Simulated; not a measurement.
```
CELL_PARAMETERS angstrom
2.32273 2.32364 4.63516
11.60224 -11.59953 -0.00368
2.32670 2.32470 -4.63768
ATOMIC_POSITIONS crystal
C 0.26025 0.45284 0.00036
C 0.76025 0.95284 0.00036
C 0.26041 0.54740 0.50061
C 0.76041 0.04740 0.50061
C 0.24014 0.04747 0.99952
C 0.74014 0.54747 0.99952
C 0.25522 0.64757 0.00525
C 0.75522 0.14757 0.00525
C 0.25018 0.25014 0.99998
C 0.75018 0.75014 0.99998
C 0.25501 0.35267 0.50517
C 0.75501 0.85267 0.50517
C 0.24504 0.85275 0.99463
C 0.74504 0.35275 0.99463
C 0.23996 0.95290 0.49932
C 0.73996 0.45290 0.49932
C 0.24521 0.14761 0.49466
C 0.74521 0.64761 0.49466
C 0.25017 0.75015 0.50000
C 0.75017 0.25015 0.50000
Ti 0.00000 0.95135 0.75000
Ti 0.50000 0.45135 0.75000
Ti 0.00032 0.04897 0.25011
Ti 0.50032 0.54897 0.25011
Zr 0.00028 0.54929 0.74999
Zr 0.50028 0.04929 0.74999
Zr 0.00026 0.14803 0.75003
Zr 0.50026 0.64803 0.75003
Zr 0.00012 0.75051 0.75003
Zr 0.50012 0.25051 0.75003
Zr 0.99999 0.85229 0.24993
Zr 0.49999 0.35229 0.24993
Zr 0.99995 0.35187 0.74988
Zr 0.49995 0.85187 0.74988
Zr 0.00001 0.45102 0.24995
Zr 0.50001 0.95102 0.24995
Zr 0.00029 0.64844 0.25001
Zr 0.50029 0.14844 0.25001
Zr 0.00017 0.24981 0.24994
Zr 0.50017 0.74981 0.24994
```

Space group C2/c (the run itself found P1); a generated structure, not necessarily the stable one; computed without spin polarisation.

Level of theory: DFT PBE, scalar-relativistic, plane waves, PAW.

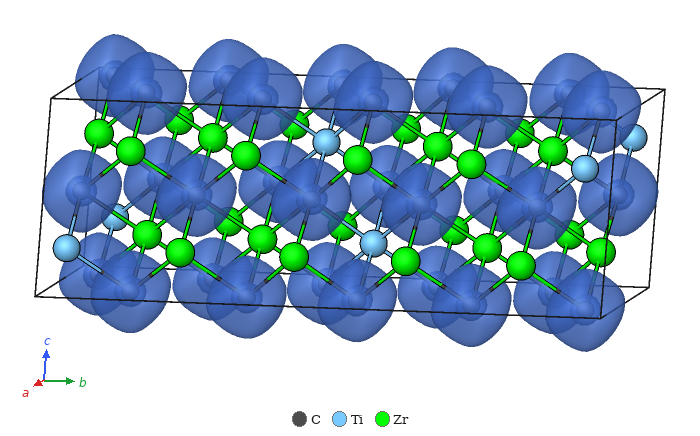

Zr4TiC5. Isosurface of the ELF at 0.6 (blue), seen slightly off an axis. Core shells and regions of very low density are left out. Sticks mark near contacts.

Where are the electrons localised?

Answer. The ELF exceeds this value in 20 regions wrapped around C (the valence shell of each), counted in one cell of 40 atoms. Regions shared between cells count once.

Values along some short contacts:
Ti–C (2.25 Å): the ELF peaks at about 0.80 in the valence shell of C, 0.7 Å from its nucleus, and is about 0.30 at the midpoint. Zr–C (2.30 Å): the ELF peaks at about 0.80 in the valence shell of C, 0.7 Å from its nucleus, and drops to about 0.25 between the two atoms: no localised pair shows between them.

The PBE single point behind this (20 atoms in its input) needed 75 s of wall time on 4 threads of Arm Neoverse V2, with a peak memory of 1.7 GiB. The command was `dft run input.yaml --threads 4 --pin off --max-ram 9216MiB --backend cpu --events-out ev --progress --plain --runs-dir out`. The host was shared, and the program was a development build.
